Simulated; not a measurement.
# Correcting a cheap level on molecular compounds of Sn

The vertical ionisation energy (cation less neutral) in eV of 6 molecular compounds of Sn: x at HF/def2-TZVPP, y at CCSD(T)/def2-TZVPP. Shapes, held fixed at every level: PBE0-D4/def2-TZVP. Flexible molecules stand in one conformer, not always the lowest. Programs: an electronic-structure code.

```
                       molecule  x (eV)  y (eV)
C2H6OSn (SMILES C[CH2][Sn][OH])    7.36    8.35
                       Sn(CH3)F    7.95       ?
 CH3ClSSn (SMILES C[S][Sn][Cl])    8.10    9.15
                        Sn(OH)2    9.00    9.85
                        Sn(OH)F    9.34   10.28
    SnCl2 (SMILES [Cl][Sn][Cl])    9.46   10.14
```

**Question.** Fit y = c + s·x to the known rows and predict y for Sn(CH3)F.

**Answer.** 
1. Means of the 5 rows: x = 8.6520, y = 9.554.
2. Σ(Δx)² = 3.2213, Σ(Δx·Δy) = 2.8546, so the slope is 2.8546/3.2213 = 0.88616.
3. Intercept: 9.554 − (0.88616) × 8.6520 = 1.887. The largest residual of the fit is 0.13.
4. Sn(CH3)F: 1.887 + 0.88616 × 7.95 = 8.93 eV.

CCSD(T)/def2-TZVPP gives 8.91 eV, so the prediction is off by +0.02 eV, within the largest residual. Uncorrected, HF/def2-TZVPP misses it by -0.96 eV, and the other rows by 0.90 on average. The line removes about 100 % of this miss. Left out in turn, the other rows are missed by 0.15 eV on average, so much of the error is systematic among these molecules. Cations run unrestricted. For atoms past krypton def2 sets carry core potentials with scalar relativity. Outer-core shells of Sn are correlated, in sets that cover them unevenly.

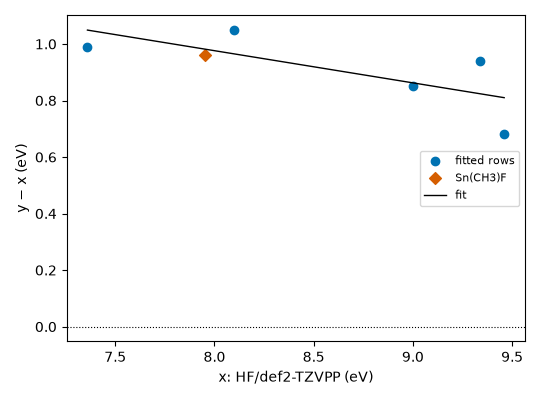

The correction y − x against x, with the fitted line and the withheld molecule.

Timing: 6 timed runs behind this (CCSD(T)/def2-TZVPP single point; inputs of 3 to 10 atoms) needed 4.8 to 22 s of wall time each (median 7.8 s), on 2 to 4 threads of AMD EPYC 7R13 or Arm Neoverse V2 (where recorded), plus one NVIDIA H100 GPU for 2 of the runs. Some hosts and some GPUs were shared with other jobs. The program was a development build.
